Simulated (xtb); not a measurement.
# Geometry relaxation, with input and output: C4H13BSi (part 1 of 4)

C4H13BSi, computed with GFN0-xTB (xtb 6.7.1).

The input holds or restrains some coordinates. The geometry comes from this level: GFN2-xTB.

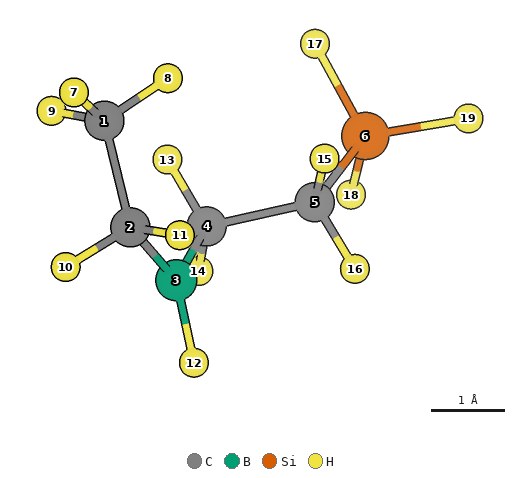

The starting structure (ball-and-stick view, seen at a tilt; atoms are numbered from 1 in the order of the input). Bond lengths as drawn: B–C 1.58 Å, B–H 1.18 Å, C–C 1.53 to 1.55 Å, C–H 1.09 to 1.10 Å, C–Si 1.90 Å and H–Si 1.46 to 1.47 Å.

## The input (coord)
```
$coord angs
     1.8107600    -1.6846600    -0.0741200  C
     2.1646700    -0.2712500    -0.5379100  C
     0.9833900     0.6888400    -0.9490700  B
    -0.5361600     0.3187700    -0.7626700  C
    -0.9547100     0.9180000     0.5990500  C
    -2.7774500     0.5704200     1.0134500  Si
     2.7076200    -2.2444800     0.1878300  H
     1.1646400    -1.6535400     0.8002800  H
     1.2927600    -2.2268800    -0.8621600  H
     2.8629600    -0.3433500    -1.3790600  H
     2.7429200     0.2214600     0.2524400  H
     1.2632400     1.7624100    -1.3362300  H
    -0.7378900    -0.7526400    -0.7438900  H
    -1.1764100     0.7525400    -1.5334400  H
    -0.3118000     0.5103200     1.3817800  H
    -0.7721400     1.9943600     0.5861900  H
    -2.9842400    -0.8765900     1.1150000  H
    -3.6297800     1.1107600    -0.0480500  H
    -3.1123900     1.2055200     2.2905800  H
$end
```

## File detailed.inp
```
$chrg 0
$spin 0
$opt
   maxdispl=2
$constrain
   force constant=0.05
   dihedral: 11, 2, 1, 7, 63.7
$end
```

Run on 1 thread of AMD EPYC (Zen 5), 64 GiB of memory available, shared host.

Launch command:
```bash
xtb coord -o loose --input detailed.inp --json --gfn 0 | tee coord.out
```

## The program's output
```
* xtb version 6.7.1
   ID    Z sym.   atoms
    1    6 C      1, 2, 4, 5
    2    5 B      3
    3   14 Si     6
    4    1 H      7-19
constraining angle 11 2 1 7 to   63.7000000°, actual value:  -56.3350288°

           -------------------------------------------------
          |                Calculation Setup                |
           -------------------------------------------------

          program call               : xtb coord -o loose --input detailed.inp --json --gfn 0
          coordinate file            : coord
          omp threads                :                     1

           -------------------------------------------------
          |                 G F N 0 - x T B                 |
           -------------------------------------------------

      * Hamiltonian:
        H0-scaling (s, p, d)           2.000000    2.486800    2.270000
        zeta-weighting                 1.000000
      * Dispersion:
        s8                             2.850000
        a1                             0.800000
        a2                             4.600000
        s9                             0.000000
      * Repulsion:
        kExp                           1.500000
        rExp                           1.000000
      * Coulomb:
        alpha                          0.000000
        third order                    atomic
        anisotropic                    false
      * Polar bond correction:
        rad-shift                      0.053700
        strength                      -0.012900
        en-exp                         3.484700
        en-scale                       0.509700

          ...................................................
          :                      SETUP                      :
          :.................................................:
          :  # basis functions                  56          :
          :  # atomic orbitals                  55          :
          :  # shells                           39          :
          :  # electrons                        36          :
          :  electronic temp.          300.0000000     K    :
          :  accuracy                    1.0000000          :
          :  -> integral cutoff          0.2500000E+02      :
          :  -> integral neglect         0.1000000E-07      :
          ...................................................
  Checking positiv definite overlap ...  done.

         #    Occupation            Energy/Eh            Energy/eV
      -------------------------------------------------------------
         1        2.0000           -0.6354807             -17.2923
       ...           ...                  ...                  ...
        12        2.0000           -0.4989125             -13.5761
        13        2.0000           -0.4966334             -13.5141
        14        2.0000           -0.4748980             -12.9226
        15        2.0000           -0.4741822             -12.9032
        16        2.0000           -0.4731362             -12.8747
        17        2.0000           -0.4513717             -12.2824
        18        2.0000           -0.4202496             -11.4356 (HOMO)
        19                         -0.2528998              -6.8818 (LUMO)
        20                         -0.2245709              -6.1109
        21                         -0.2243120              -6.1038
        22                         -0.2105172              -5.7285
        23                         -0.1594429              -4.3387
       ...                                ...                  ...
        55                          0.8561133              23.2960
      -------------------------------------------------------------
                  HL-Gap            0.1673498 Eh            4.5538 eV
             Fermi-level            0.0000000 Eh            0.0000 eV

 EHT (total)                   0 d,  0 h,  0 min,  0.003 sec
 EHT setup                      ...        0 min,  0.000 sec (  3.307%)
 Coordination number            ...        0 min,  0.000 sec (  0.944%)
 EEQ model density              ...        0 min,  0.000 sec (  1.325%)
 D4 Dispersion                  ...        0 min,  0.000 sec (  4.891%)
 Integral evaluation            ...        0 min,  0.001 sec ( 30.902%)
 Cholesky factorization         ...        0 min,  0.000 sec (  0.909%)
 Zeroth order Hamiltonian       ...        0 min,  0.000 sec ( 10.920%)
 Gradient calculation           ...        0 min,  0.001 sec ( 44.469%)

         :::::::::::::::::::::::::::::::::::::::::::::::::::::
         ::                     SUMMARY                     ::
         :::::::::::::::::::::::::::::::::::::::::::::::::::::
         :: total energy             -18.799036183115 Eh    ::
         :: gradient norm              0.054008840427 Eh/a0 ::
         :: HOMO-LUMO gap              4.553819794067 eV    ::
         ::.................................................::
         :: H0 energy                -19.070669124570 Eh    ::
         :: repulsion energy           0.278372786846 Eh    ::
         :: electrostat energy        -0.050776083752 Eh    ::
         :: -> Gsolv                   0.000000000000 Eh    ::
         ::    -> Gsasa                0.000000000000 Eh    ::
         ::    -> Gshift               0.000000000000 Eh    ::
         :: dispersion energy         -0.005624885705 Eh    ::
         :: short-range corr.         -0.025365344255 Eh    ::
         :: add. restraining           0.075026468321 Eh    ::
         :: total charge               0.000000000000 e     ::
         :::::::::::::::::::::::::::::::::::::::::::::::::::::

      -----------------------------------------------------------
     |                   =====================                   |
     |                        A N C O P T                        |
     |                   =====================                   |
     |               Approximate Normal Coordinate               |
     |                Rational Function Optimizer                |
      -----------------------------------------------------------
      -----------------------------------------------------------
     |                   =====================                   |
     |                        A N C O P T                        |
     |                   =====================                   |
     |               Approximate Normal Coordinate               |
     |                Rational Function Optimizer                |
      -----------------------------------------------------------

          ...................................................
          :                      SETUP                      :
          :.................................................:
          :   optimization level             loose          :
          :   max. optcycles                   200          :
          :   ANC micro-cycles                  20          :
          :   degrees of freedom                51          :
          :.................................................:
          :   RF solver                   davidson          :
          :   write xtbopt.log                true          :
          :   linear?                        false          :
          :   energy convergence         0.5000000E-04 Eh   :
          :   grad. convergence          0.4000000E-02 Eh/α :
          :   maxmium RF displ.          2.0000000          :
          :   Hlow (freq-cutoff)         0.1000000E-01      :
          :   Hmax (freq-cutoff)         5.0000000          :
          :   S6 in model hess.         20.0000000          :
          ...................................................

generating ANC from exact Hessian ...
Using Lindh-Hessian (1995)
 Shifting diagonal of input Hessian by    9.3873437320982425E-003
 Lowest  eigenvalues of input Hessian
    0.000000    0.000000    0.000000    0.000000    0.000000    0.000000
    0.010000    0.010272    0.011257    0.012145    0.013574    0.014742
    0.016864    0.018086    0.021991    0.023431    0.028734    0.032103
 Highest eigenvalues
    1.083830    1.108179    1.117488    1.133000    1.178912    1.226591

........................................................................
.............................. CYCLE    1 ..............................
........................................................................
     Diagonalization            ...        0 min,  0.000 sec
 * total energy  :   -18.7990362 Eh     change        0.0000000E+00 Eh
   gradient norm :     0.0540065 Eh/α   predicted     0.0000000E+00 (   0.00%)
   displ. norm   :     0.5660947 α      lambda       -0.1967497E-01
   maximum displ.:     0.3697180 α      in ANC's #7, #14, #29, ...

........................................................................
.............................. CYCLE    2 ..............................
........................................................................
     Diagonalization            ...        0 min,  0.000 sec
 * total energy  :   -18.8150487 Eh     change       -0.1601250E-01 Eh
   gradient norm :     0.0336616 Eh/α   predicted    -0.1299016E-01 ( -18.87%)
   displ. norm   :     0.7330733 α      lambda       -0.1538460E-01
   maximum displ.:     0.5231451 α      in ANC's #7, #14, #6, ...

........................................................................
.............................. CYCLE    3 ..............................
........................................................................
     Diagonalization            ...        0 min,  0.000 sec
 * total energy  :   -18.8243991 Eh     change       -0.9350443E-02 Eh
   gradient norm :     0.0667905 Eh/α   predicted    -0.1182613E-01 (  26.48%)
   displ. norm   :     0.3257680 α      lambda       -0.7397560E-02
   maximum displ.:     0.2151075 α      in ANC's #7, #8, #14, ...

........................................................................
.............................. CYCLE    4 ..............................
........................................................................
     Diagonalization            ...        0 min,  0.000 sec
 * total energy  :   -18.8308464 Eh     change       -0.6447228E-02 Eh
   gradient norm :     0.0551515 Eh/α   predicted    -0.4091351E-02 ( -36.54%)
   displ. norm   :     0.5518575 α      lambda       -0.1428000E-01
   maximum displ.:     0.3595413 α      in ANC's #7, #8, #35, ...

........................................................................
.............................. CYCLE    5 ..............................
........................................................................
     Diagonalization            ...        0 min,  0.000 sec
 * total energy  :   -18.8402039 Eh     change       -0.9357547E-02 Eh
   gradient norm :     0.0345484 Eh/α   predicted    -0.9314469E-02 (  -0.46%)
   displ. norm   :     0.7486389 α      lambda       -0.1050635E-01
   maximum displ.:     0.5472710 α      in ANC's #7, #8, #6, ...

........................................................................
.............................. CYCLE    6 ..............................
........................................................................
     Diagonalization            ...        0 min,  0.000 sec
 * total energy  :   -18.8474652 Eh     change       -0.7261320E-02 Eh
   gradient norm :     0.0485926 Eh/α   predicted    -0.8197377E-02 (  12.89%)
   displ. norm   :     0.5124627 α      lambda       -0.7478599E-02
   maximum displ.:     0.3185942 α      in ANC's #7, #8, #3, ...

........................................................................
.............................. CYCLE    7 ..............................
........................................................................
     Diagonalization            ...        0 min,  0.000 sec
 * total energy  :   -18.8535667 Eh     change       -0.6101452E-02 Eh
   gradient norm :     0.0365849 Eh/α   predicted    -0.4721317E-02 ( -22.62%)
   displ. norm   :     0.6068928 α      lambda       -0.9425949E-02
   maximum displ.:     0.3220602 α      in ANC's #7, #6, #35, ...

........................................................................
.............................. CYCLE    8 ..............................
........................................................................
     Diagonalization            ...        0 min,  0.000 sec
 * total energy  :   -18.8596926 Eh     change       -0.6125887E-02 Eh
   gradient norm :     0.0339591 Eh/α   predicted    -0.6448859E-02 (   5.27%)
   displ. norm   :     0.7014926 α      lambda       -0.1171065E-01
   maximum displ.:     0.4016843 α      in ANC's #3, #35, #36, ...

........................................................................
.............................. CYCLE    9 ..............................
........................................................................
     Diagonalization            ...        0 min,  0.000 sec
 * total energy  :   -18.8548875 Eh     change        0.4805016E-02 Eh
   gradient norm :     0.1132540 Eh/α   predicted    -0.8736691E-02 (-281.82%)
   displ. norm   :     0.3804266 α      lambda       -0.2383909E-01
   maximum displ.:     0.2559141 α      in ANC's #7, #6, #8, ...

........................................................................
.............................. CYCLE   10 ..............................
........................................................................
     Diagonalization            ...        0 min,  0.000 sec
 * total energy  :   -18.8654718 Eh     change       -0.1058426E-01 Eh
   gradient norm :     0.0357723 Eh/α   predicted    -0.1364459E-01 (  28.91%)
   displ. norm   :     0.2235965 α      lambda       -0.5154946E-02
   maximum displ.:     0.1114021 α      in ANC's #14, #6, #35, ...
```

Cost: the xtb run behind this (19 atoms in its input) took 0.11 s on one thread of AMD EPYC 9R45 (Zen 5). The machine was shared, so the time is rough.
